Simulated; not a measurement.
# NS+ (singlet): inputs that go wrong at distance N1–S2 = 2.656 Å

2 inputs are run for NS+ (singlet) as typed; the log has to tell whether the result can be used and what must change.

The runs use an electronic-structure code, Gaussian basis; the settings change from run to run.

37 further runs of the same task are left out: 8 for a known fault of the program, 28 that didn't finish, 1 set aside as unsound or not needed. Runs told in other sessions of the task aren't counted.

## Step 1: The system

The geometry derives from a PBE0/def2-TZVP stationary point (not a proven minimum). One bond is set to the value named and the two fragments are kept rigid.

2 atoms, charge 1, spin multiplicity 1.

Atoms are counted from 1 here; the program's logs count them from 0.

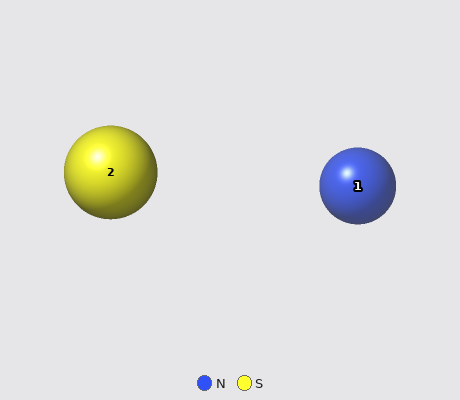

The geometry (nitrogen blue, sulfur yellow); atoms are numbered from 1 in the order of the file.

## Step 2: Attempt 1

The input, in.yaml:

```yaml
crystal:
  periodic: [false, false, false]
  atoms:
    - {symbol: N, position_ang: [0.000000, 0.000000, 0.000000]}
    - {symbol: S, position_ang: [0.000000, 0.000000, 2.656000]}
basis:
  gaussian: {orbitals: def2-SVP}
total_charge: 1
magnetization: {spin_polarized: true, initial_magnetization: 0}
correlation: {method: ccsdt_q_b, electrons: outside_noble_gas}
multiplicity: 3
```

On the command line:

```sh
> dft run in.yaml --threads 1 --pin off --events-out ev --progress --plain --max-ram 2393MiB
```

Output:

```text
Error: YAML parse error: error: line 11 column 1: unknown field `multiplicity`, expected one of crystal, accuracy, basis, kpoints, hamiltonian, magnetization, projection, total_charge, correlation, batch, efield, external_charges, scf, relax, neb, saddle, md, ramp, phonons, dielectric, real_time, elastic, magnetic_configurations, gw, evaluate, workflow, output, checkpoint, execution
  --> <input>:11:1
   |
 9 | magnetization: {spin_polarized: true, initial_magnetization: 0}
10 | correlation: {method: ccsdt_q_b, electrons: outside_noble_gas}
11 | multiplicity: 3
   | ^ unknown field `multiplicity`, expected one of crystal, accuracy, basis, kpoints, hamiltonian, magnetization, projection, total_charge, correlation, batch, efield, external_charges, scf, relax, neb, saddle, md, ramp, phonons, dielectric, real_time, elastic, magnetic_configurations, gw, evaluate, workflow, output, checkpoint, execution
```

Wall time 0.03 s (1 thread of Arm Neoverse V1, shared host).

What is wrong: The run was refused. The input holds a key that the program doesn't read here. To mend it, remove it or spell it as the reference does.

## Step 3: Attempt 2

The input, in.yaml:

```yaml
crystal:
  periodic: [false, false, false]
  atoms:
    - {symbol: N, position_ang: [0.000000, 0.000000, 0.000000]}
    - {symbol: S, position_ang: [0.000000, 0.000000, 2.656000]}
basis:
  gaussian: {orbitals: cc-pVDZ}
total_charge: 1
correlation: {method: sc_nevpt2, electrons: valence, active_space: {window: {electrons: 2, orbitals: 5}}}
accuracy: high
charge: 1
```

The command is unchanged.

Output:

```text
Error: YAML parse error: error: line 11 column 1: unknown field `charge`, expected one of crystal, accuracy, basis, kpoints, hamiltonian, magnetization, projection, total_charge, correlation, batch, efield, external_charges, scf, relax, neb, saddle, md, ramp, phonons, dielectric, real_time, elastic, magnetic_configurations, gw, evaluate, workflow, output, checkpoint, execution
  --> <input>:11:1
   |
 9 | correlation: {method: sc_nevpt2, electrons: valence, active_space…
10 | accuracy: high
11 | charge: 1
   | ^ unknown field `charge`, expected one of crystal, accuracy, basis, kpoints, hamiltonian, magnetization, projection, total_charge, correlation, batch, efield, external_charges, scf, relax, neb, saddle, md, ramp, phonons, dielectric, real_time, elastic, magnetic_configurations, gw, evaluate, workflow, output, checkpoint, execution
```

It took 0.03 s on 1 thread of Arm Neoverse V1, shared host.

What is wrong: The run was refused. The input holds a key that the program doesn't read here. Cure: remove it or spell it as the reference does.

## Step 4: Summary

| attempt | level | ended | cause | time |
| --- | --- | --- | --- | --- |
| 1 | CCSDT(Q)/B on UHF/def2-SVP | refused | the input holds a key that the program doesn't read here | 0.03 s |
| 2 | NEVPT2(2,5)/cc-pVDZ | refused | the input holds a key that the program doesn't read here | 0.03 s |

2 refused.
